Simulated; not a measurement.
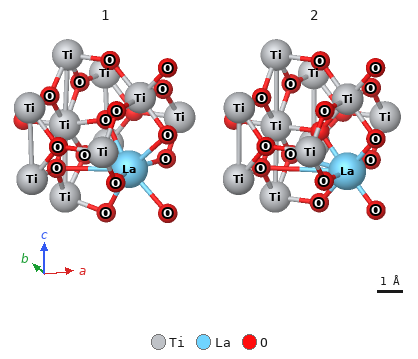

Two geometries of a defect cell of composition Ti$_{23}$LaO$_{48}$, drawn at one scale. One is the start of a relaxation, the other its converged end. Style: ball-and-stick. Shown: the atoms within 4.2 Å of the atom that moves most (axes of the cell of the calculation (origin shifted)), slightly off an axis.

Level of theory: DFT, PBEsol, PAW, plane waves. (plane-wave cutoff 420 eV; k-point mesh 1 × 1 × 1; mesh shifted by (0.25, 0.25, 0.25); collinear spin; atoms relaxed in a fixed cell; force threshold 0.03 eV/Å; at most 80 steps)

### Which of the two is the end point?

Structure 1 is the relaxed one. The atoms of the start lie slightly off their symmetric places, so part of the fall in energy undoes that. After 9 geometry steps the energy has fallen by 6.612 eV per cell of the calculation. Largest force component: 5.9 eV/Å at the start, 0.013 eV/Å at the end. The largest move is that of an O atom, 0.51 Å along [−1 1 3]. Largest moves by element: O 0.51 Å, La 0.41 Å, Ti 0.20 Å. The cell stays as it was. Among the contacts that change: La–O 3.486 → 2.928 Å, La–O 1.964 → 2.392 Å, La–O 1.988 → 2.391 Å, La–O 1.963 → 2.254 Å. Bond angles that change, for instance: Ti–O–Ti 130.8° → 157.7°, O–La–O 177.3° → 152.3°, Ti–O–La 128.4° → 105.4°. Cost: 16 s on 1 × NVIDIA GB200 with 8 threads of Arm Neoverse-V2, peak memory 2 GiB.
